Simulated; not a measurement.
# Zone-centre vibrations of YSb

YSb (space group F4̄3m, No. 216); a = 6.951 Å. Zone-centre modes computed with PBE by linear response (a plane-wave cutoff of 420 eV and 8 × 8 × 8 k-points), at the computed lattice constants. Each line is drawn with a width of 12 cm⁻¹, chosen for the plot; the lines are those of transverse modes, and the longitudinal ones of polar modes lie higher.

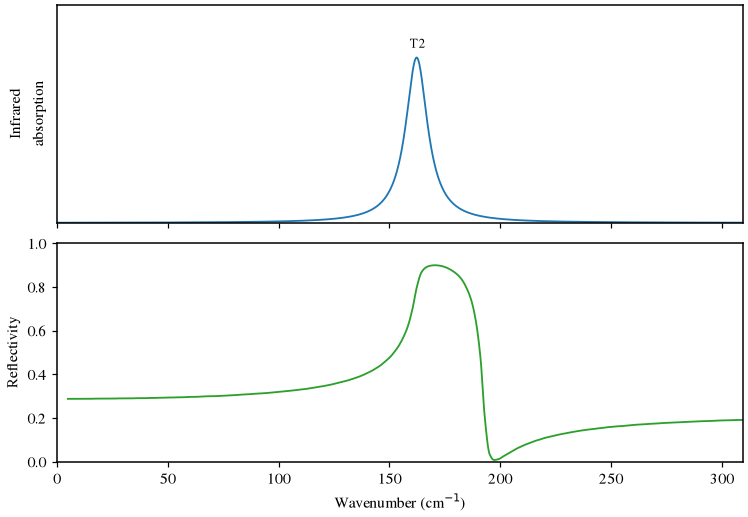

With two atoms in the primitive cell there are 3 optical modes. The two transverse ones lie at 162.3 cm⁻¹; the longitudinal one is lifted by its electric field. The vibrations raise the dielectric constant from 7.72 (electrons alone) to 10.93. By the Lyddane–Sachs–Teller relation the longitudinal partner of the single infrared mode then lies at 193 cm⁻¹. More than 80 % of the light is reflected from about 160 to 185 cm⁻¹: the reststrahlen band. The reflectivity treats each mode as an oscillator whose damping is assumed to be 2 % of its frequency.

The structure was drawn up for calculations; no measured crystal of this kind stands behind it.

The run (DFPT phonons, PBE, YSb, 2 atoms, k-mesh 8×8×8, cutoff 420 eV) took 48 s on 2 threads of Arm Neoverse V2, shared host.
